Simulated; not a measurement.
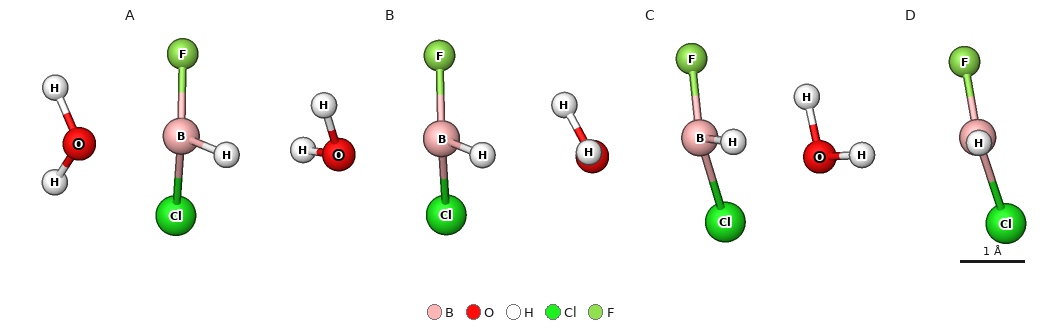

4 geometries from one relaxation of BH₃OClF, in shuffled order. Style: ball-and-stick. Shown at a tilt.

The run was meant to prepare an end point of a later path (reaction) calculation, from a guessed geometry; whether the relaxed structure still is that end point isn't judged here.

Method: RKS PBE-D4/def2-SVP. Set-up: no spin polarisation; force threshold 0.03 eV/Å; at most 50 steps.

Put them in the order of the run, from the start to the converged end.

D, C, B, A. They are steps 0, 10, 19, 28, at +10.2 kcal/mol, +2.80 kcal/mol, +1.44 kcal/mol relative to the last. The atom that moves furthest after the best rigid fit is an H atom (1.45 Å). By element the largest moves are H 1.45 Å, Cl 0.80 Å, O 0.70 Å, F 0.45 Å, B 0.41 Å. Near-neighbour distances that change, for instance: B–O 2.598 → 1.720 Å, B–Cl 1.751 → 1.854 Å, B–F 1.330 → 1.369 Å, B–H 1.202 → 1.214 Å. Among the angles between lasting bonds that change: Cl–B–F 119.7° → 113.9°, Cl–B–H 121.1° → 115.5°, H–O–H 102.0° → 105.6°. Over 25 accepted moves (28 points after the start) the energy falls by 10.2 kcal/mol. Largest force component: 0.62 eV/Å at the start, 0.024 eV/Å at the end. The line search rejected the trial steps at points 1, 16, 21 of the run, counted from 0. The run took 64 s on 1 thread of Arm Neoverse V1 (shared host), peak memory 0.15 GiB.
